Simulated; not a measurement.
**Zr$_{4}$SiS$_{8}$: geometry relaxation (part 1 of 2)**

System: Zr$_{4}$SiS$_{8}$ (slab, 13 atoms in the cell).
Method: DFT PBE+D3(BJ), scalar-relativistic, plane waves, PAW, PAW set soft_1, spin-polarised.

The input holds or restrains some coordinates. Forces given for the steps count only the free coordinates. Figures and captions count atoms from 1; the log counts them from 0 in places.

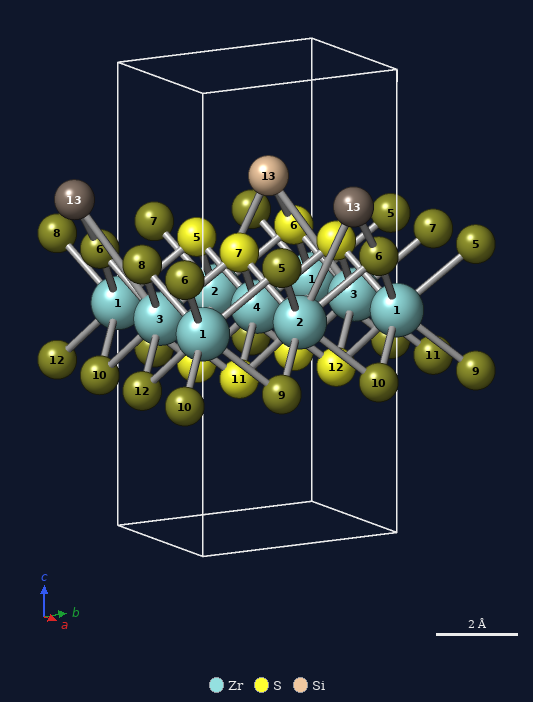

The input geometry (ball-and-stick view of the cell of the calculation, with the vacuum cut short, seen slightly off an axis; neighbours outside the cell are drawn fainter; atoms are numbered from 1 in the order of the input). An atom can appear more than once, as a periodic image.

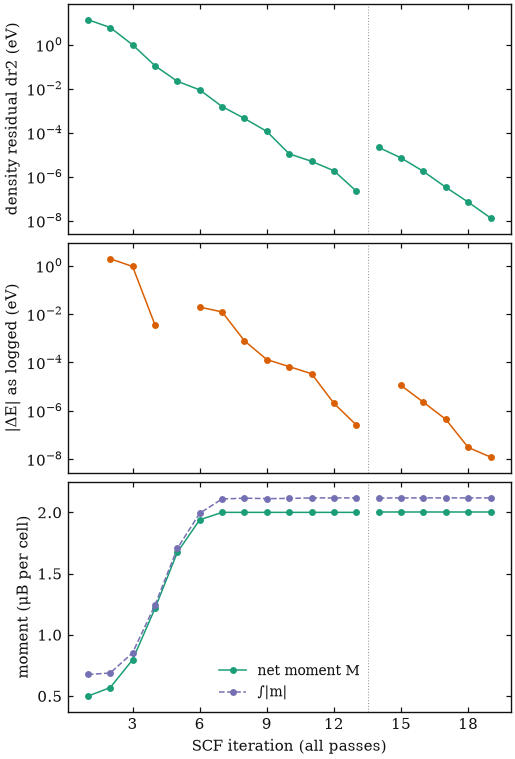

Convergence of the self-consistent field: density residual dr2, size of the energy change and magnetic moment against the SCF iteration. The dotted lines part the SCF passes of the relaxation: geometry steps, rejected trials and re-solves on a re-selected basis. The passes take 13 and 6 iterations. The net moment goes from 0.5 to 2.0 μB per cell.

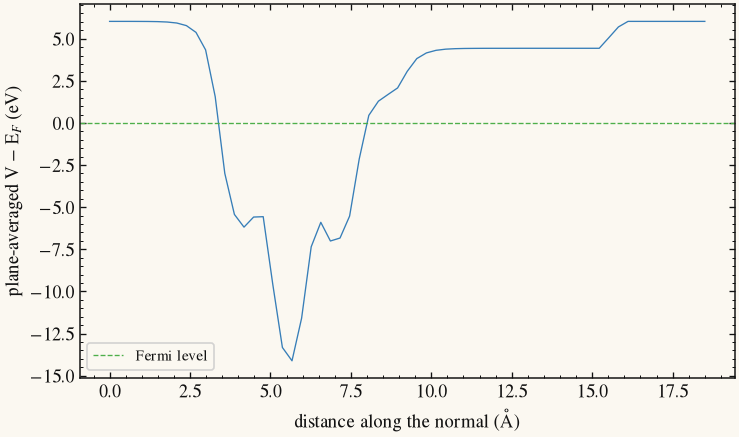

Plane average of the electrostatic potential energy of an electron across the cell, from the Fermi level. The vacuum level lies 4.43 eV above the Fermi level on the upper side and 6.03 eV on the lower.

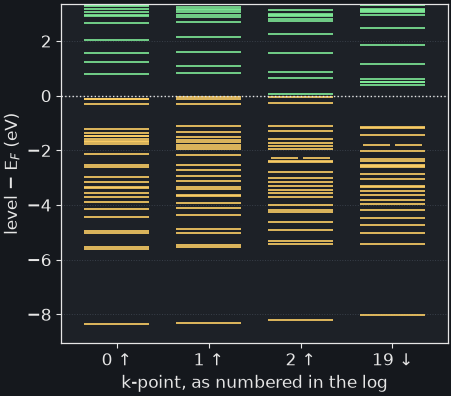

Kohn–Sham levels near the Fermi level (dotted) at the few k-points that the log prints; levels within 0.02 eV of each other stand side by side. The system is metallic on the full mesh.

The input and output of the run follow.

**Input**
```yaml
crystal:
  lattice:
    - [7.0834465021, 0.0, 0.0]
    - [-3.541723251, 6.1344446172, 0.0]
    - [0.0, 0.0, 18.6514113083]
  atoms:
    - { symbol: Zr, position: [0.0, 0.0, 0.2989428286] }
    - { symbol: Zr, position: [0.0, 0.5, 0.2989428286] }
    - { symbol: Zr, position: [0.5, 0.0, 0.2989428286] }
    - { symbol: Zr, position: [0.5, 0.5, 0.2989428286] }
    - { symbol: S, position: [0.1666666667, 0.3333333333, 0.3834246744] }
    - { symbol: S, position: [0.1666666667, 0.8333333333, 0.3834246744] }
    - { symbol: S, position: [0.6666666667, 0.3333333333, 0.3834246744] }
    - { symbol: S, position: [0.6666666667, 0.8333333333, 0.3834246744] }
    - { symbol: S, position: [0.1666666667, 0.3333333333, 0.2144609828] }
    - { symbol: S, position: [0.1666666667, 0.8333333333, 0.2144609828] }
    - { symbol: S, position: [0.6666666667, 0.3333333333, 0.2144609828] }
    - { symbol: S, position: [0.6666666667, 0.8333333333, 0.2144609828] }
    - { symbol: Si, position: [0.25, 0.6666666667, 0.4580114721], spin: 2.0 }
basis:
  ecutwfc: 420
kpoints:
  mp_grid: { grid: [6, 6, 1] }
hamiltonian:
  xc: pbe
  pseudopotentials: { kind: paw, paw: { folder: soft_1 } }
  dispersion: d3bj
scf:
  occupations: { method: gaussian, width: 0.05 }
output:
  forces: true
  eigenvalues: true
  populations: true
magnetization:
  spin_polarized: true
relax:
  adjacent_minimum: "off"
  f_tol: 0.025
  max_steps: 16
  constraints:
    - { sites: [0, 1, 2, 3, 4, 5, 6, 7, 8, 9, 10, 11] }
    - { sites: [12], fix: xy }
efield:
  axis: 3
  dipole_correction: true
  ramp_width: 0.04
```

Launched with:
```bash
dft run input.yaml --threads 4 --pin off --max-ram 12288MiB --backend cpu --events-out ev --progress --plain --runs-dir out
```

**Output**
```
Engine: dft, x86_64-unknown-linux-gnu
Pseudopotentials: kind: paw
Pseudopotential: Zr, paw, valence charge 12, recommended cutoff 420 eV (normal), [file]
Pseudopotential: S, paw, valence charge 6, recommended cutoff 420 eV (normal), [file]
Pseudopotential: Si, paw, valence charge 4, recommended cutoff 420 eV (normal), [file]
Functional definition: PBE
  parameter kappa = 0.804
  parameter beta = 0.06672455060314922
  exchange = pbe_x(kappa = kappa, mu = beta*pi^2/3)
  correlation = pbe_c(beta = beta)
Crystal: 13 atoms, lattice volume = 810.460 Å³
Basis set: ecut = 420 eV, 15849 PW (Γ), exchange–correlation on 96×96×250 points (8 copies of the dense FFT grid, shifted against one another)
Bands: 64, of which v1, the nominal top of the filled ones, is band 50 counted from 1 (49 counted from 0)
Symmetry: 1 space group operations
k-points: 20 of 36 (time reversal used)
Non-local potential: Zr, projectors of the file, l = 0: 3, l = 1: 2, l = 2: 2, l = 3: 1
Non-local potential: S, projectors of the file, l = 0: 2, l = 1: 2, l = 2: 1
Non-local potential: Si, projectors of the file, l = 0: 2, l = 1: 2, l = 2: 1
PAW form: soft (Blöchl's): semilocal exchange-correlation on the pseudo side does not see the compensation charge
PAW one-centre angular grid: Zr, 590 points (default); XC on 64 Gauss nodes
PAW one-centre angular grid: S, 110 points (default); XC on 64 Gauss nodes
PAW one-centre angular grid: Si, 110 points (default); XC on 64 Gauss nodes
Initial density: superposition of atomic densities (neutral atoms: chi_scale 0, normalization atom)
Starting moments: Σ|m| = 2 μB on 1 of 13 sites
Initial wavefunctions: pseudopotential atomic-orbital guess
Functional: x = pbe(κ = 0.804, μ = 0.2195149727645171), c = pbe(β = 0.06672455060314922)
SCF iter   1: F=—  HF=-24608.963214 eV  |F-HF|=—  |Δ(HF+E_count)|=         —  Δρ=1.50e-2 (↑1.50e-2 ↓1.36e-2)  dr2=1.38e1  dr2_m=1.92e-1  M=0.499 μB ∫|m|=0.676 μB  β_m=0.40  ethr=3.10e-3  p=-0.000 e·Å  D=-2.11e-7 V/Å  ΔV_dip=0.00 eV  dr2_dipole=1.34e0  V_vac-E_F(+/−)=6.63/6.63 eV  ⟨swp⟩=8.2  Hψ=13707  notcnv=0  defer=76
Mixer restart at iter 1: flushing history
efield: sawtooth ramp at fractional position 0.8162 (placed from the atoms, in the widest stretch of the axis that holds none; the zero of the levels goes with the place), width 0.0400; the density the first Hamiltonian is built on has a dipole p = -0.000 e·Å; the dipole correction subtracts the counter field D = -2.11e-7 V/Å, which shifts the + side's vacuum level by +0.00 eV against the − side's; the planar-averaged density in the ramp window peaks in size at 8.8e-8 e/Å³
preconditioner: auto → LDOS  [metal: Δε(μ)=0.002 eV  Ē_g=8.190 eV  σ=0.050 eV  W_gap=0.03  n_scr=94 (ndim 8)  ℏωp=10.8 eV  f_vac=0.600  D(μ)=15.28/eV (n_scr^D=82)]
spin=Collinear: LDOS preconditioning applied to the charge; magnetization (m = ρ↑ − ρ↓) channel mixes plain (no charge-response kernel on spin).
SCF iter   2: F=—  HF=-24607.036413 eV  |F-HF|=—  |Δ(HF+E_count)|=    1.93e0  Δρ=1.00e-2 (↑1.00e-2 ↓9.25e-3)  dr2=6.07e0  dr2_m=8.41e-2  M=0.569 μB ∫|m|=0.688 μB  β_m=0.50  ethr=3.10e-3  p=0.091 e·Å  D=2.04e-2 V/Å  ΔV_dip=-0.38 eV  dr2_dipole=7.38e-1  V_vac-E_F(+/−)=5.84/6.22 eV  ⟨swp⟩=3.0  Hψ=4287  notcnv=0  defer=313
density mixer auto → msr1: a metal under ldos (density of states about μ 0.72 of a free-electron gas's, 94 screened modes)
SCF iter   3: F=—  HF=-24606.107546 eV  |F-HF|=—  |Δ(HF+E_count)|=   9.29e-1  Δρ=4.10e-3 (↑3.80e-3 ↓4.10e-3)  dr2=9.91e-1  dr2_m=5.37e-3  M=0.796 μB ∫|m|=0.853 μB  β_m=0.68  ethr=3.10e-3  p=0.268 e·Å  D=5.98e-2 V/Å  ΔV_dip=-1.12 eV  dr2_dipole=1.31e-1  V_vac-E_F(+/−)=4.66/5.78 eV  ⟨swp⟩=3.8  Hψ=4298  notcnv=0  defer=313
SCF iter   4: F=—  HF=-24606.111095 eV  |F-HF|=—  |Δ(HF+E_count)|=   3.55e-3  Δρ=1.56e-3 (↑1.04e-3 ↓1.56e-3)  dr2=1.11e-1  dr2_m=3.67e-3  M=1.215 μB ∫|m|=1.242 μB  β_m=0.81  ethr=9.91e-4  p=0.377 e·Å  D=8.41e-2 V/Å  ΔV_dip=-1.57 eV  dr2_dipole=8.26e-4  V_vac-E_F(+/−)=4.25/5.82 eV  ⟨swp⟩=3.6  Hψ=4010  notcnv=0  defer=332
SCF iter   5: F=—  HF=-24606.138904 eV  |F-HF|=—  |Δ(HF+E_count)|=         —  Δρ=1.07e-3 (↑7.92e-4 ↓1.07e-3)  dr2=2.17e-2  dr2_m=4.41e-3  M=1.674 μB ∫|m|=1.706 μB  β_m=0.81  ethr=1.11e-4  p=0.372 e·Å  D=8.32e-2 V/Å  ΔV_dip=-1.55 eV  dr2_dipole=9.33e-4  V_vac-E_F(+/−)=4.39/5.94 eV  ⟨swp⟩=2.7  Hψ=3855  notcnv=0  defer=332
SCF iter   6: F=—  HF=-24606.158249 eV  |F-HF|=—  |Δ(HF+E_count)|=   1.93e-2  Δρ=7.26e-4 (↑6.18e-4 ↓7.26e-4)  dr2=8.86e-3  dr2_m=2.62e-3  M=1.939 μB ∫|m|=1.993 μB  β_m=0.90  ethr=2.17e-5  p=0.376 e·Å  D=8.40e-2 V/Å  ΔV_dip=-1.57 eV  dr2_dipole=4.08e-4  V_vac-E_F(+/−)=4.42/5.99 eV  ⟨swp⟩=2.0  Hψ=4145  notcnv=0  defer=332
SCF iter   7: F=—  HF=-24606.170434 eV  |F-HF|=—  |Δ(HF+E_count)|=   1.22e-2  Δρ=2.67e-4 (↑2.58e-4 ↓2.67e-4)  dr2=1.54e-3  dr2_m=2.30e-4  M=2.000 μB ∫|m|=2.109 μB  β_m=0.84  ethr=8.86e-6  p=0.381 e·Å  D=8.52e-2 V/Å  ΔV_dip=-1.59 eV  dr2_dipole=1.35e-7  V_vac-E_F(+/−)=4.44/6.03 eV  ⟨swp⟩=2.5  Hψ=4779  notcnv=0  defer=332
SCF iter   8: F=—  HF=-24606.171208 eV  |F-HF|=—  |Δ(HF+E_count)|=   7.74e-4  Δρ=1.28e-4 (↑1.28e-4 ↓1.15e-4)  dr2=4.44e-4  dr2_m=5.59e-5  M=2.000 μB ∫|m|=2.116 μB  β_m=0.82  ethr=1.54e-6  p=0.384 e·Å  D=8.58e-2 V/Å  ΔV_dip=-1.60 eV  dr2_dipole=7.14e-6  V_vac-E_F(+/−)=4.44/6.03 eV  ⟨swp⟩=3.3  Hψ=5311  notcnv=0  defer=332
SCF iter   9: F=—  HF=-24606.171338 eV  |F-HF|=—  |Δ(HF+E_count)|=   1.30e-4  Δρ=6.49e-5 (↑6.49e-5 ↓6.05e-5)  dr2=1.14e-4  dr2_m=2.08e-5  M=2.000 μB ∫|m|=2.112 μB  β_m=0.74  ethr=4.44e-7  p=0.381 e·Å  D=8.52e-2 V/Å  ΔV_dip=-1.59 eV  dr2_dipole=1.12e-5  V_vac-E_F(+/−)=4.44/6.03 eV  ⟨swp⟩=2.1  Hψ=4261  notcnv=0  defer=332
SCF iter  10: F=—  HF=-24606.171404 eV  |F-HF|=—  |Δ(HF+E_count)|=   6.62e-5  Δρ=3.77e-5 (↑3.48e-5 ↓3.77e-5)  dr2=1.09e-5  dr2_m=8.29e-6  M=2.000 μB ∫|m|=2.114 μB  β_m=0.78  ethr=1.14e-7  p=0.382 e·Å  D=8.54e-2 V/Å  ΔV_dip=-1.59 eV  dr2_dipole=7.15e-7  V_vac-E_F(+/−)=4.44/6.03 eV  ⟨swp⟩=2.3  Hψ=4051  notcnv=0  defer=332
SCF iter  11: F=—  HF=-24606.171438 eV  |F-HF|=—  |Δ(HF+E_count)|=   3.37e-5  Δρ=1.57e-5 (↑1.57e-5 ↓7.41e-6)  dr2=4.98e-6  dr2_m=6.67e-7  M=2.000 μB ∫|m|=2.118 μB  β_m=0.81  ethr=1.09e-8  p=0.383 e·Å  D=8.54e-2 V/Å  ΔV_dip=-1.59 eV  dr2_dipole=9.45e-8  V_vac-E_F(+/−)=4.44/6.03 eV  ⟨swp⟩=3.0  Hψ=5283  notcnv=0  defer=332
SCF iter  12: F=—  HF=-24606.171439 eV  |F-HF|=—  |Δ(HF+E_count)|=   1.99e-6  Δρ=7.91e-6 (↑7.91e-6 ↓5.29e-6)  dr2=1.85e-6  dr2_m=1.87e-7  M=2.000 μB ∫|m|=2.118 μB  β_m=0.81  ethr=4.98e-9  p=0.383 e·Å  D=8.55e-2 V/Å  ΔV_dip=-1.59 eV  dr2_dipole=1.53e-8  V_vac-E_F(+/−)=4.44/6.03 eV  ⟨swp⟩=2.0  Hψ=4008  notcnv=0  defer=332
SCF iter  13: F=-24606.171440 eV  HF=-24606.171440 eV  |F-HF|=2.81e-8  |Δ(HF+E_count)|=   2.54e-7  Δρ=1.97e-6 (↑1.97e-6 ↓1.97e-6)  dr2=2.19e-7  dr2_m=6.90e-9  M=2.000 μB ∫|m|=2.118 μB  ethr=1.85e-9  p=0.383 e·Å  D=8.55e-2 V/Å  ΔV_dip=-1.59 eV  dr2_dipole=3.68e-9  V_vac-E_F(+/−)=4.44/6.03 eV  ⟨swp⟩=16.6  Hψ=15253  notcnv=0
SCF 1 converged in 13 iterations: F = -24606.171440 eV  dr2 = 2.19e-7
  greatest PAW one-centre occupation: 0.997 electrons in one spin orbital (limit 2), on the Zr atom at site 1 (counted from 0), in its partial waves of l = 0
relax step   1: F+E_penalty+E_count = -24606.17143978 eV  Δ(F+E_penalty+E_count) = +0.000e0 eV  max|allowed force component| = 3.042e-2 eV/Å  Δτ_max = 0.0000 Å  (13 SCF iters, dr2 threshold 1.56e-5 eV, accepted)
Initial density: handed on by an earlier stage of this run
Starting moments: Σ|m| = 2 μB on 1 of 13 sites; this step starts from the density that it was given
Initial wavefunctions: those handed on with the density
iter 1 solved again at ethr=1.76e-8 eV; its pass at ethr=3.10e-3 eV (dr2=1.76e-5 eV) is discarded
```

Time and hardware: the PBE+D3(BJ) relaxation behind this (13 atoms in its input) took 93 s of wall time on 4 threads of Intel Xeon Platinum 8488C (Sapphire Rapids), with a peak memory of 2.5 GiB. The host was shared with other jobs. The program was a development build.
